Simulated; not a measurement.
**1T-SnBr2 bilayer (AA) in a perpendicular field**

Aim: how the 1T-SnBr2 bilayer (AA) screens a field along its normal, and what the field does to its bands. A positive field points along +c.

Main program and level: unnamed code; plane-wave DFT, PBE-D3(BJ), built-in PAW, in the first sound run; inputs show where later runs differ.

## (1) The structure

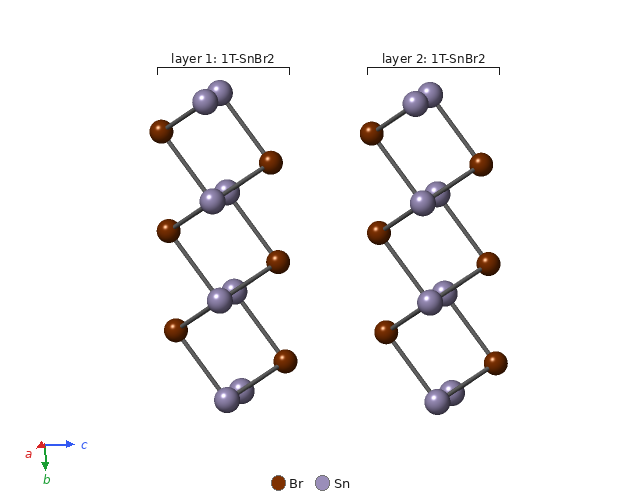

The starting structure, seen from the side, with the c axis across the page (bromine brown, tin purple). 1×3×1 cells are drawn. Some periodic images of atoms are drawn too.

The cell holds 6 atoms: 4 Br and 2 Sn. Its edges and angles: a = 3.534 Å, b = 3.534 Å, c = 49.553 Å, α = 90.0°, β = 90.0°, γ = 120.0°. Regions: layer 1: 1T-SnBr2, 3 atoms (2 Br and 1 Sn); layer 2: 1T-SnBr2, 3 atoms (2 Br and 1 Sn). Vacuum lies along c.

## (2) Relaxing the slab

The starting cell is a guess, so the in-plane lattice and the atoms are relaxed first, with the slab cut off from its images along the normal.

input.yaml reads:

```yaml
crystal:
  lattice:
    - [3.534353, 0.0, 0.0]
    - [-1.7671765, 3.0608394839, 0.0]
    - [0.0, 0.0, 49.5534374226]
  atoms:
    - { symbol: Br, position: [0.6666666667, 0.3333333333, 0.4066317303] }
    - { symbol: Sn, position: [0.0, 0.0, 0.4371716773] }
    - { symbol: Br, position: [0.3333333333, 0.6666666667, 0.4677116244] }
    - { symbol: Br, position: [0.6666666667, 0.3333333333, 0.5322883756] }
    - { symbol: Sn, position: [0.0, 0.0, 0.5628283227] }
    - { symbol: Br, position: [0.3333333333, 0.6666666667, 0.5933682697] }
  periodic: [true, true, false]
kpoints:
  mp_grid: { grid: [12, 12, 1] }
hamiltonian:
  xc: pbe
  dispersion: d3bj
scf:
  occupations: { method: fermi_dirac, width: 0.05 }
  convergence: { dr2_threshold: 1.0e-09 }
relax:
  f_tol: 0.004
  max_steps: 90
  cell: {}
output:
  write_potential: true
  write_density: true
  volumetric_format: npy
```

Launch:

```
$ dft run input.yaml --threads 4 --pin off --max-ram 12288MiB --backend cpu --events-out ev --progress --plain --runs-dir out
```

Numbers of over 12 decimals in the logs are rounded to 6 here.

Log:

```text
Warning: relax.cell: scf.convergence.dr2_threshold = 1e-9 eV is looser than the 1.61858195762e-10 eV advised for a relaxation that steers and ends on the stress (1e-10 eV for each atom of the cell: 6, times the square of relax.cell.stress_2d_tol = 0.05 N/m over 19.3 Å (the atoms' height at the walk's start and 5 Å past either face), 2.597e-2 GPa, over a crystal's default 0.05). What an SCF threshold leaves in a stress goes as its square root, and in the free energy as the threshold itself, and one threshold admits the most on a small cell: [figures from the program's tests cut] Set scf.convergence.dr2_threshold to 1.61858195762e-10 eV or tighter. [rest of the remark cut]
Engine: dft, x86_64-unknown-linux-gnu
Pseudopotentials: kind: paw
Pseudopotential: Br, paw, valence charge 7, recommended cutoff 420 eV (normal), Br.paw
Pseudopotential: Sn, paw, valence charge 14, recommended cutoff 420 eV (normal), Sn.paw
Functional definition: PBE
  parameter kappa = 0.804
  parameter beta = 0.066725
  exchange = pbe_x(kappa = kappa, mu = beta*pi^2/3)
  correlation = pbe_c(beta = beta)
Crystal: 6 atoms, lattice volume = 536.073 Å³
Basis set: ecut = 420 eV, 10371 PW (Γ), exchange–correlation on 48×48×720 points (8 copies of the dense FFT grid, shifted against one another)
Bands: 34, of which v1, the nominal top of the filled ones, is band 28 counted from 1 (27 counted from 0)
Symmetry: 12 space group operations
Space group: P-3m1 (ITA 164), of the structure as read, at distance tolerance 8.1e-5 Å
k-points: 19 of 144
Non-local potential: Br, projectors of the file, l = 0: 2, l = 1: 2, l = 2: 2
Non-local potential: Sn, projectors of the file, l = 0: 2, l = 1: 2, l = 2: 2, l = 3: 2
PAW form: soft (Blöchl's): semilocal exchange-correlation on the pseudo side does not see the compensation charge
PAW one-centre angular grid: Br, 110 points (default); XC on 64 Gauss nodes
PAW one-centre angular grid: Sn, 590 points (default); XC on 64 Gauss nodes
Initial density: superposition of atomic densities (neutral atoms: chi_scale 0, normalization atom), corrected by the library's trained network
Initial wavefunctions: pseudopotential atomic-orbital guess
Functional: x = pbe(κ = 0.804, μ = 0.219515), c = pbe(β = 0.066725)
SCF iter   1: F=—  HF=-23179.149036 eV  |F-HF|=—  |Δ(HF+E_count)|=         —  Δρ=2.18e-3  dr2=5.78e-2  ethr=1.77e-3  ⟨swp⟩=19.4  Hψ=5659  notcnv=0
preconditioner: auto → Resta (q_TF=auto, 1.872 Å⁻¹)  ε∞=1.5  [insulator: Δε(μ)=0.767 eV  Ē_g=16.387 eV  σ=0.050 eV  W_gap=1.00  n_scr=28 (ndim 8)  ℏωp=12.0 eV  f_vac=0.736  D(μ)=0.00/eV (n_scr^D=0)  ε∞_Penn≈1.5  vacuum switching on, ρ_ref=1.9e-2 e/Å³]
SCF iter   2: F=—  HF=-23179.142187 eV  |F-HF|=—  |Δ(HF+E_count)|=   6.85e-3  Δρ=1.44e-3  dr2=3.96e-2  ethr=1.03e-4  ⟨swp⟩=4.1  Hψ=1776  notcnv=0  defer=20
SCF iter   3: F=—  HF=-23179.146992 eV  |F-HF|=—  |Δ(HF+E_count)|=   4.81e-3  Δρ=1.29e-3  dr2=8.09e-2  ethr=7.06e-5  ⟨swp⟩=4.4  Hψ=1498  notcnv=0  defer=20
SCF iter   4: F=—  HF=-23179.139345 eV  |F-HF|=—  |Δ(HF+E_count)|=   7.65e-3  Δρ=5.83e-4  dr2=1.51e-3  ethr=7.06e-5  ⟨swp⟩=3.3  Hψ=1033  notcnv=0  defer=20
SCF iter   5: F=—  HF=-23179.139652 eV  |F-HF|=—  |Δ(HF+E_count)|=   3.07e-4  Δρ=1.34e-4  dr2=1.04e-4  ethr=2.69e-6  ⟨swp⟩=3.3  Hψ=1389  notcnv=0  defer=20
SCF iter   6: F=—  HF=-23179.139649 eV  |F-HF|=—  |Δ(HF+E_count)|=   3.13e-6  Δρ=3.05e-5  dr2=3.72e-6  ethr=1.86e-7  ⟨swp⟩=3.2  Hψ=1438  notcnv=0  defer=20
SCF iter   7: F=—  HF=-23179.139721 eV  |F-HF|=—  |Δ(HF+E_count)|=   7.19e-5  Δρ=1.17e-5  dr2=4.77e-7  ethr=6.65e-9  ⟨swp⟩=3.2  Hψ=1397  notcnv=0  defer=20
SCF iter   8: F=—  HF=-23179.139721 eV  |F-HF|=—  |Δ(HF+E_count)|=   6.88e-7  Δρ=1.99e-6  dr2=2.89e-8  ethr=8.51e-10  ⟨swp⟩=3.4  Hψ=1388  notcnv=0  defer=20
SCF iter   9: F=-23179.139721 eV  HF=-23179.139721 eV  |F-HF|=1.38e-10  |Δ(HF+E_count)|=   8.25e-9  Δρ=3.74e-7  dr2=7.71e-10  ethr=1.79e-12  ⟨swp⟩=12.1  Hψ=6884  notcnv=0
SCF 1 converged in 9 iterations: F = -23179.139721 eV  dr2 = 7.71e-10
  greatest PAW one-centre occupation: 0.994 electrons in one spin orbital (limit 2), on the Sn atom at site 4 (counted from 0), in its partial waves of l = 2
relax step   1: F+E_penalty+E_count = -23179.13972126 eV  Δ(F+E_penalty+E_count) = +0.000e0 eV  max|allowed force component| = 5.559e0 eV/Å  Δτ_max = 0.0000 Å  P = +56.650 N/m  Ω = 536.073 Å³  fix = [c, alpha, beta]  reactions: c +0.000 N/m  (9 SCF iters, accepted)
Crystal: 6 atoms, lattice volume = 559.786 Å³
Basis set: ecut = 420 eV, 10785 PW (Γ), exchange–correlation on 48×48×720 points (8 copies of the dense FFT grid, shifted against one another)
Initial density: handed on by an earlier stage of this run
Initial wavefunctions: those handed on with the density
iter 1 solved again at ethr=4.60e-4 eV; its pass at ethr=3.10e-3 eV (dr2=2.57e-1 eV) is discarded
SCF iter   1: F=—  HF=-23183.667152 eV  |F-HF|=—  |Δ(HF+E_count)|=         —  Δρ=3.69e-3  dr2=2.54e-1  ethr=4.60e-4  ⟨swp⟩=1.9  Hψ=4992  notcnv=0
preconditioner: auto → Resta (q_TF=auto, 1.859 Å⁻¹)  ε∞=1.6  [insulator: Δε(μ)=1.576 eV  Ē_g=15.581 eV  σ=0.050 eV  W_gap=1.00  n_scr=28 (ndim 8)  ℏωp=11.7 eV  f_vac=0.728  D(μ)=0.00/eV (n_scr^D=0)  ε∞_Penn≈1.6  vacuum switching on, ρ_ref=1.8e-2 e/Å³]
SCF iter   2: F=—  HF=-23183.621400 eV  |F-HF|=—  |Δ(HF+E_count)|=   4.58e-2  Δρ=1.60e-3  dr2=5.20e-2  ethr=4.54e-4  ⟨swp⟩=3.5  Hψ=1190  notcnv=0  defer=1
SCF iter   3: F=—  HF=-23183.615521 eV  |F-HF|=—  |Δ(HF+E_count)|=   5.88e-3  Δρ=1.03e-3  dr2=2.24e-2  ethr=9.29e-5  ⟨swp⟩=3.3  Hψ=1351  notcnv=0  defer=4
SCF iter   4: F=—  HF=-23183.614158 eV  |F-HF|=—  |Δ(HF+E_count)|=   1.36e-3  Δρ=6.97e-4  dr2=4.70e-3  ethr=3.99e-5  ⟨swp⟩=2.4  Hψ=936  notcnv=0  defer=8
SCF iter   5: F=—  HF=-23183.614477 eV  |F-HF|=—  |Δ(HF+E_count)|=   3.19e-4  Δρ=3.18e-4  dr2=1.08e-3  ethr=8.40e-6  ⟨swp⟩=2.4  Hψ=1015  notcnv=0  defer=8
SCF iter   6: F=—  HF=-23183.614566 eV  |F-HF|=—  |Δ(HF+E_count)|=   8.89e-5  Δρ=8.38e-5  dr2=5.76e-5  ethr=1.93e-6  ⟨swp⟩=2.4  Hψ=954  notcnv=0  defer=8
SCF iter   7: F=—  HF=-23183.614576 eV  |F-HF|=—  |Δ(HF+E_count)|=   9.89e-6  Δρ=2.11e-5  dr2=3.81e-6  ethr=1.03e-7  ⟨swp⟩=2.7  Hψ=1329  notcnv=0  defer=8
SCF iter   8: F=—  HF=-23183.614603 eV  |F-HF|=—  |Δ(HF+E_count)|=   2.71e-5  Δρ=7.79e-6  dr2=3.17e-7  ethr=6.81e-9  ⟨swp⟩=3.4  Hψ=1353  notcnv=0  defer=8
SCF iter   9: F=—  HF=-23183.614603 eV  |F-HF|=—  |Δ(HF+E_count)|=   1.09e-7  Δρ=1.81e-6  dr2=4.63e-8  ethr=5.66e-10  ⟨swp⟩=2.7  Hψ=1348  notcnv=0  defer=8
[...]
relax step   6: F+E_penalty+E_count = -23186.91115467 eV  Δ(F+E_penalty+E_count) = -7.929e-2 eV  max|allowed force component| = 4.003e-2 eV/Å  Δτ_max = 0.0782 Å  P = -0.076 N/m  Ω = 757.491 Å³  energy of the carried Pulay correction = -1.813e-2 eV  fix = [c, alpha, beta]  reactions: c -0.000 N/m  (10 SCF iters, accepted)
relax step   7: F+E_penalty+E_count = -23186.91185548 eV  Δ(F+E_penalty+E_count) = -7.008e-4 eV  max|allowed force component| = 1.482e-2 eV/Å  Δτ_max = 0.0174 Å  P = -0.042 N/m  Ω = 758.318 Å³  energy of the carried Pulay correction = -1.818e-2 eV  fix = [c, alpha, beta]  reactions: c -0.000 N/m  (8 SCF iters, accepted)
relax step   8: F+E_penalty+E_count = -23186.91196675 eV  Δ(F+E_penalty+E_count) = -1.113e-4 eV  max|allowed force component| = 9.872e-4 eV/Å  Δτ_max = 0.0083 Å  P = +0.002 N/m  Ω = 758.393 Å³  energy of the carried Pulay correction = -1.819e-2 eV  fix = [c, alpha, beta]  reactions: c +0.000 N/m  (7 SCF iters, accepted)
relax step   9: F+E_penalty+E_count = -23186.98385970 eV  Δ(F+E_penalty+E_count) = -7.189e-2 eV  max|allowed force component| = 3.132e-3 eV/Å  Δτ_max = 0.0000 Å  P = +1.056 N/m  Ω = 758.393 Å³  fix = [c, alpha, beta]  reactions: c +0.000 N/m  stress off target by 1.06e0 N/m on what of the cell is left free  SCF on the basis re-selected at this cell (its energy is not comparable with the rows above)  (8 SCF iters)
relax step  10: F+E_penalty+E_count = -23187.00441878 eV  Δ(F+E_penalty+E_count) = -2.056e-2 eV  max|allowed force component| = 1.177e-2 eV/Å  Δτ_max = 0.0736 Å  P = +0.318 N/m  Ω = 782.170 Å³  energy of the carried Pulay correction = -6.760e-4 eV  fix = [c, alpha, beta]  reactions: c +0.000 N/m  (10 SCF iters, accepted)
relax step  11: F+E_penalty+E_count = -23187.00735666 eV  Δ(F+E_penalty+E_count) = -2.938e-3 eV  max|allowed force component| = 7.116e-3 eV/Å  Δτ_max = 0.0566 Å  P = +0.007 N/m  Ω = 796.500 Å³  energy of the carried Pulay correction = -1.092e-3 eV  fix = [c, alpha, beta]  reactions: c +0.000 N/m  (8 SCF iters, accepted)
relax step  12: F+E_penalty+E_count = -23187.00744685 eV  Δ(F+E_penalty+E_count) = -9.019e-5 eV  max|allowed force component| = 3.746e-3 eV/Å  Δτ_max = 0.0085 Å  P = -0.019 N/m  Ω = 796.284 Å³  energy of the carried Pulay correction = -1.086e-3 eV  fix = [c, alpha, beta]  reactions: c -0.000 N/m  (7 SCF iters, accepted)
relax step  13: F+E_penalty+E_count = -23187.00745839 eV  Δ(F+E_penalty+E_count) = -1.155e-5 eV  max|allowed force component| = 1.367e-3 eV/Å  Δτ_max = 0.0050 Å  P = -0.008 N/m  Ω = 796.452 Å³  energy of the carried Pulay correction = -1.091e-3 eV  fix = [c, alpha, beta]  reactions: c -0.000 N/m  (7 SCF iters, accepted)
iter 1 solved again at ethr=4.45e-7 eV; its pass at ethr=3.10e-3 eV (dr2=2.49e-4 eV) is discarded
SCF iter   1: F=—  HF=-23187.008688 eV  |F-HF|=—  |Δ(HF+E_count)|=         —  Δρ=1.77e-5  dr2=3.82e-7  ethr=4.45e-7  ⟨swp⟩=6.1  Hψ=7121  notcnv=0
eigensolver tolerance schedule: the retry pair's looser diagonalisation over-reported the residual by 650.67 of it (diagonalisation noise at 0.10 of the residual, at the tolerance the schedule requests for it); recorded, not acted on — ethr = c·dr2/N_el stays at c = 1.0e-1
SCF iter   2: F=—  HF=-23187.008468 eV  |F-HF|=—  |Δ(HF+E_count)|=   2.20e-4  Δρ=8.71e-6  dr2=9.14e-8  ethr=6.83e-10  ⟨swp⟩=3.7  Hψ=1795  notcnv=0
SCF iter   3: F=—  HF=-23187.008468 eV  |F-HF|=—  |Δ(HF+E_count)|=   4.17e-7  Δρ=1.60e-6  dr2=1.50e-8  ethr=1.63e-10  ⟨swp⟩=3.1  Hψ=1378  notcnv=0
SCF iter   4: F=—  HF=-23187.008468 eV  |F-HF|=—  |Δ(HF+E_count)|=   2.10e-8  Δρ=8.22e-7  dr2=4.08e-8  ethr=2.69e-11  ⟨swp⟩=2.6  Hψ=1190  notcnv=0  recentre
SCF iter   5: F=-23187.008468 eV  HF=-23187.008468 eV  |F-HF|=6.84e-10  |Δ(HF+E_count)|=   5.70e-9  Δρ=3.35e-7  dr2=9.47e-10  ethr=1.79e-12  ⟨swp⟩=13.3  Hψ=5983  notcnv=0
SCF 14 converged in 5 iterations: F = -23187.008468 eV  dr2 = 9.47e-10
relax step  14: F+E_penalty+E_count = -23187.00846837 eV  Δ(F+E_penalty+E_count) = -1.010e-3 eV  max|allowed force component| = 1.498e-3 eV/Å  Δτ_max = 0.0000 Å  P = -0.012 N/m  Ω = 796.452 Å³  fix = [c, alpha, beta]  reactions: c -0.000 N/m  stress off target by 1.25e-2 N/m on what of the cell is left free  SCF on the basis re-selected at this cell (its energy is not comparable with the rows above)  (5 SCF iters)
basis re-selected at this cell: Δ(F+E_penalty+E_count) = -1.010e-3 eV, ΔP = -0.005 N/m vs the last step (what re-selecting the basis moved, of the pressure what is left beyond the Pulay correction that the steps carried, after the strain that the cell walked since its last selection, with what the two solves' SCF thresholds leave and, on support functions, any second-order correction that the steps lacked; it is no m [...]
WARN: The output density's exchange-correlation potential varies sharply where the density is thin. Do not read a vacuum level from v_tot or v_xc, or from such a field of the output density. On a cell that repeats whose density bears no net charge and no dipole along the vacuum's axis use v_es (v_loc + v_h of the components); under efield.dipole_correction with no amplitude use v_es + v_field, which holds any externa [...]
SCF converged after 5 iterations
Free energy (F): -23187.008468 eV
Harris-Foulkes:  -23187.008468 eV  (|F-HF|=6.84e-10)
Internal energy: -23187.008468 eV  (E = F + TS)
E sigma→0 (E₀):  -23187.008468 eV
Fermi energy:    -5.256405 eV
--- Per-component energies (eV) ---
  E_band       = -953.689128
  E_kinetic    = 899.358326
  E_local      = -152263.929778  (includes V_loc(G=0)·N_el)
  E_nonlocal   = 214.457465
  E_hartree    = 75770.034157
  E_xc         = -1823.168006
  E_vxc        = -604.942451  (∫ρ·V_xc dr)
  E_paw        = -17248.188920  (= ΣΔE_a)
  E_vpaw       = -738.705826  (= ΣTr[D̂ρ^β])
  E_aug_tail   = -0.000001  (compensation charges beyond the density's cutoff)
  E_ewald      = 71265.652224
  E_disp       = -1.223935  (pairwise vdW)
  E_smearing   = -0.000000  (= −TS)
  E_closure    = -0.000000  (closes the sum)
  Σ components = -23187.008468   (vs F -23187.008468, Δ=0.00e0)
--- Forces (eV/Å), atoms counted from 1 ---
  atom   1  Br     0.00000000     0.00000000     0.00149805
  atom   2  Sn     0.00000000    -0.00000000     0.00010947
  atom   3  Br    -0.00000000    -0.00000000    -0.00107575
  atom   4  Br     0.00000000     0.00000000     0.00107575
  atom   5  Sn    -0.00000000     0.00000000    -0.00010947
  atom   6  Br    -0.00000000    -0.00000000    -0.00149805
  max |Σ_I F_I| component: 7.40e-17 eV/Å
--- 2D stress c σ (N/m, compression-positive) ---
       -0.012481       0.000000       0.000000
        0.000000      -0.012481      -0.000000
        0.000000      -0.000000      -0.000000
  P = ½ c Tr σ = -0.0125 N/m
--- Band table (eV; the first three rows and the last of 19) ---
  k-point 0: bands = [... 24 lower, -7.8900, -7.8900, -7.1429, -6.5942, -4.2827, -4.1222, -2.7801, -2.7801, ... 2 higher]
  k-point 1: bands = [... 24 lower, -7.8455, -7.8292, -6.9097, -6.5525, -4.0693, -3.9389, -2.8525, -2.7968, ... 2 higher]
  k-point 2: bands = [... 24 lower, -7.8160, -7.7800, -6.6350, -6.5027, -3.6992, -3.5451, -2.9713, -2.7508, ... 2 higher]
  k-point 18: bands = [... 24 lower, -7.9011, -7.9011, -6.6099, -6.3526, -2.6755, -2.6755, -2.3334, -2.3334, ... 2 higher]
--- Relaxed structure (12 steps of the walk, 12 accepted, 2 SCFs on fresh bases) ---
  F+E_penalty+E_count = -23187.00846837 eV   max|allowed force component| = 1.498e-3 eV/Å   (the final SCF, on the basis selected at the relaxed cell)
  cell:  # Å, volume = 796.4517 Å³
    - [4.308018, 0, 0]
    - [-2.154009, 3.730853, 0]
    - [0, 0, 49.5534374226]
  atoms:
    - { symbol: Br, position: [0.666667, 0.333333, 0.401547] }
    - { symbol: Sn, position: [0, 0, 0.435694] }
    - { symbol: Br, position: [0.333333, 0.666667, 0.469736] }
    - { symbol: Br, position: [0.666667, 0.333333, 0.530264] }
    - { symbol: Sn, position: [0, 0, 0.564306] }
    - { symbol: Br, position: [0.333333, 0.666667, 0.598453] }
```

Run time: 2 min. Hardware: 4 threads of Intel Xeon Platinum 8488C (Sapphire Rapids), shared host; peak memory 1.5 GiB; 7.6 min of CPU time.

The steps of the relaxation:

```
step  energy less that of the first step (eV)  largest force component (eV/Å)  volume (Å³)
   1                                   0.0000                          5.5587       536.07
   2                                  -4.4749                          2.8665       559.79
   3                                  -6.4391                          1.1032       593.07
   4                                  -7.3336                          0.3705       649.74
   5                                  -7.6921                          0.0507       708.45
   6                                  -7.7714                          0.0400       757.49
   7                                  -7.7721                          0.0148       758.32
   8                                  -7.7722                          0.0010       758.39
  9*                                  -7.8441                          0.0031       758.39
  10                                  -7.8647                          0.0118       782.17
  11                                  -7.8676                          0.0071       796.50
  12                                  -7.8677                          0.0037       796.28
  13                                  -7.8677                          0.0014       796.45
 14*                                  -7.8687                          0.0015       796.45
```

Relaxation steps marked * repeat the geometry before them on a plane-wave basis chosen anew for their cell, so energy and pressure can jump there.

Forces are held to the 12 operations that the run works with; a distortion that breaks them can't arise in this run.

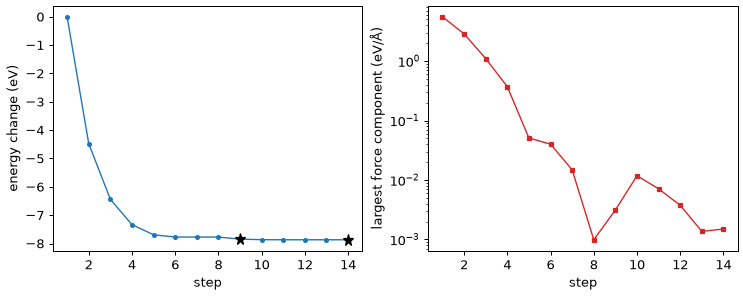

Energy and largest force along the relaxation. Stars mark steps on a basis chosen anew.

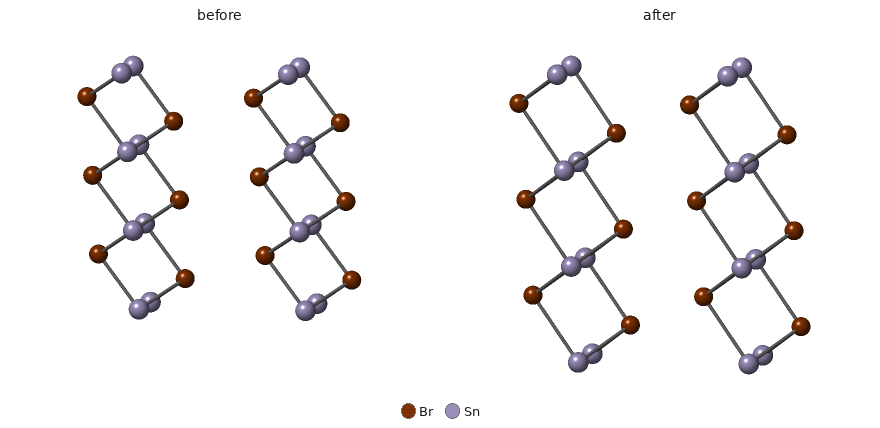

The structure before and after the relaxation, drawn at the same scale.

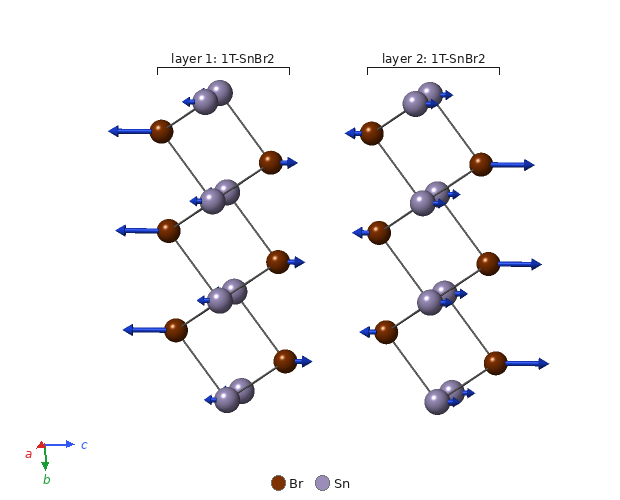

Displacements in the relaxation, exaggerated, measured against the changing cell; the longest in the cell stands for 0.25 Å. 1×3×1 cells are drawn. Some periodic images of atoms are drawn too.

```
cell as run  before  after   change
      a (Å)   3.534  4.308  +21.9 %
      b (Å)   3.534  4.308  +21.9 %
```

The atoms that moved most (Å, along periodic axes as changes of fractional coordinates times the final cell, across vacuum about the mean position):

```
atom     dx     dy      dz  length
 Br1  0.000  0.000  -0.252   0.252
 Br6  0.000  0.000   0.252   0.252
 Br4  0.000  0.000  -0.100   0.100
 Br3  0.000  0.000   0.100   0.100
 Sn5  0.000  0.000   0.073   0.073
 Sn2  0.000  0.000  -0.073   0.073
```

Final coordinates:

```xyz
6
Lattice="4.3080 0.0000 0.0000 -2.1540 3.7309 0.0000 0.0000 0.0000 49.5534" Properties=species:S:1:pos:R:3
Br    2.1540    1.2436   19.8980
Sn    0.0000    0.0000   21.5901
Br    0.0000    2.4872   23.2770
Br    2.1540    1.2436   26.2764
Sn    0.0000    0.0000   27.9633
Br    0.0000    2.4872   29.6554
```

This step gave:

```yaml
gap_on_the_k_mesh: 2.070 eV
```

The lattice constant a goes from 3.534 to 4.308 Å.

(Part 1 of 4 ends here.)

[Logs are printed without paths, hosts, clocks, repeated set-up lines and the standing remarks that a program may print on its own settings, such as how far it seeks lower states.]

[Hosts, paths, dates, database ids (printed as entryN), source tags and the programs' standing remarks are cut or masked in the printed files.]

[Maps of the electrostatic potential energy from the program leave out the sawtooth potential of an applied field or a dipole correction, so their vacuum need not be flat; planar profiles and work functions include it.]
